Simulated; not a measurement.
# Phonon sideband

A model of a colour centre with displaced harmonic modes; the modes are chosen for illustration and stand for no material. The left panel shows one vibration and how strongly an electronic transition excites it, the right one the spectrum that follows at 77 K. The transition without any vibration lies at 4.937 eV (dashed).

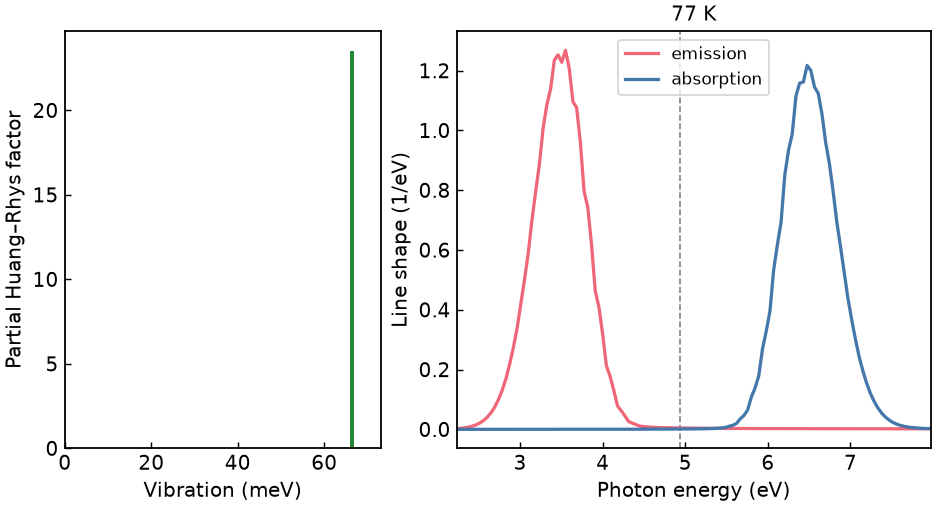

The Huang–Rhys factor is 23.50, the mean number of quanta that the transition leaves behind at low temperature, and the relaxation energy 1.56 eV. At absolute zero the zero-phonon line has a share exp(−23.50) = 6.2 × 10⁻¹¹ of the line shape, before the factor of the photon energy that emission and absorption add, so the spectrum is all sideband. Emission peaks at 3.550 eV and absorption at 6.475 eV, on either side of the zero-phonon line.

Unless a measurement is named, the values are calculated.

The run (sum-sidebands (post-processing)) took 0.41 s on 1 thread of AMD EPYC 7R43 (Zen 3), shared host.
